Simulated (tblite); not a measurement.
Frequency calculation of C2H7FGeNO

System: C2H7FGeNO, multiplicity 2.
Method: GFN2-xTB harmonic vibrations, gas phase (tblite 0.8.0).

It belongs to a series of runs on one base structure; here: H added to acyl C.

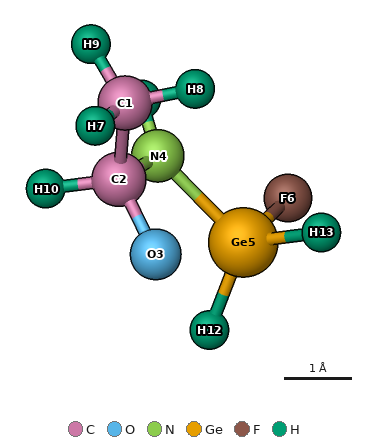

Fig. 1: The input geometry (ball-and-stick view, seen at a tilt; atoms are numbered from 1 in the order of the input). Sticks mark near contacts.

Input:
```
{"job": {"kind": "ir", "xc": "GFN2-xTB", "basis": "xTB"}, "charge": 0, "multiplicity": 2}
C     -1.853277     0.013478     0.294963
C     -0.553346    -0.461604    -0.421137
O      0.065199    -1.444146     0.198926
N      0.378405     0.586152    -0.601845
Ge     1.881327    -0.038093     0.267363
F      2.864663     1.423971     0.028542
H     -2.513090    -0.838705     0.417877
H     -1.567660     0.395984     1.270455
H     -2.340398     0.789085    -0.287395
H     -0.917248    -0.805383    -1.420877
H      0.121256     1.460664    -1.031546
H      2.681857    -1.042079    -0.487761
H      1.747924    -0.038837     1.754708
```

The first line tells a small driver script what to run in tblite; the rest is the geometry in Å.

Run on 1 CPU thread, shared host.

Launched with:
```bash
OMP_NUM_THREADS=1 python <driver script> task.json out
```

Log:
```
mode    cm-1     km/mol
  1      83.8      0.45
  2     123.8     23.43
  3     152.0     21.04
  4     172.4     24.58
  5     203.9     10.78
  6     271.0    113.60
  7     324.7      9.67
  8     388.0      7.04
  9     438.6    124.61
 10     458.5     42.52
 11     526.0     77.70
 12     628.6     38.78
 13     645.1     77.77
 14     684.0     38.88
 15     726.0      5.53
 16     887.4      2.45
 17     942.0     12.28
 18     970.0      2.06
 19    1033.2     11.13
 20    1118.6     26.49
 21    1142.3      9.80
 22    1196.4     55.48
 23    1246.7    113.97
 24    1346.4      0.44
 25    1451.2      5.10
 26    1463.9      6.04
 27    1982.3     67.60
 28    2030.6    293.05
 29    2599.6     10.29
 30    3041.6      6.89
 31    3052.4     14.54
 32    3065.3      5.12
 33    3436.8      4.52
```

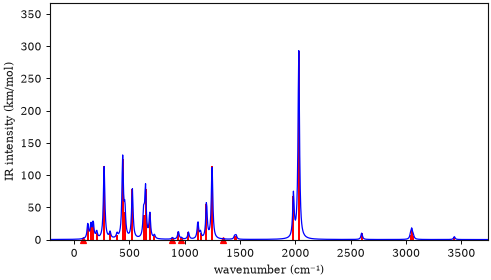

Fig. 2: Harmonic infrared spectrum, unscaled: sticks (degenerate modes added up, dark ones marked on the axis) with a Lorentzian envelope of 16 cm⁻¹ full width, scaled to the tallest stick. 33 modes from 84 to 3437 cm⁻¹, none imaginary. The strongest line is at 2031 cm⁻¹ (293 km/mol).

Summary:

```json
{"quantity": "outcome", "value": "converged"}
{"quantity": "total energy", "value": "−584.6543 eV"}
{"quantity": "zero-point energy", "value": "54.0850 kcal/mol"}
{"quantity": "peak memory", "value": "0.17 GiB"}
```

Cost: the GFN2-xTB harmonic vibrations run behind this (13 atoms in its input) took 0.32 s of wall time on one thread of Arm Neoverse V1. The machine was shared with other jobs.
